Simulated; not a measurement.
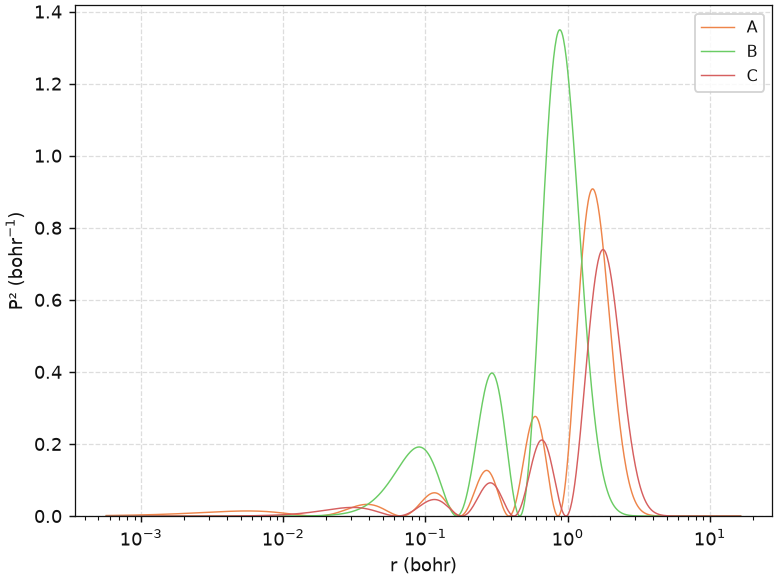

The Ra³⁺ ion; electrons: [Xe] 4f14 5d10 6s2 6p4 6f1 (high spin). Computed with the in-house radial solver: scalar-relativistic Kohn-Sham, LDA (Slater exchange, Perdew-Wang correlation), spin-polarised, spherical densities, point nucleus.

The plot shows the radial probability densities P² of 5d up, 6s up and 6p up.

Which curve belongs to which orbital?

A is 6s up; B is 5d up; C is 6p up. 5d up: outer maximum at 0.881 bohr, ⟨r⟩ = 0.993 bohr, 2 nodes, eigenvalue −100.3 eV; 6s up: outer maximum at 1.50 bohr, ⟨r⟩ = 1.62 bohr, 5 nodes, eigenvalue −65.0 eV; 6p up: outer maximum at 1.77 bohr, ⟨r⟩ = 1.95 bohr, 4 nodes, eigenvalue −45.0 eV.

Timing: the run behind this needed 0.37 s of wall time on one thread (processor not recorded).
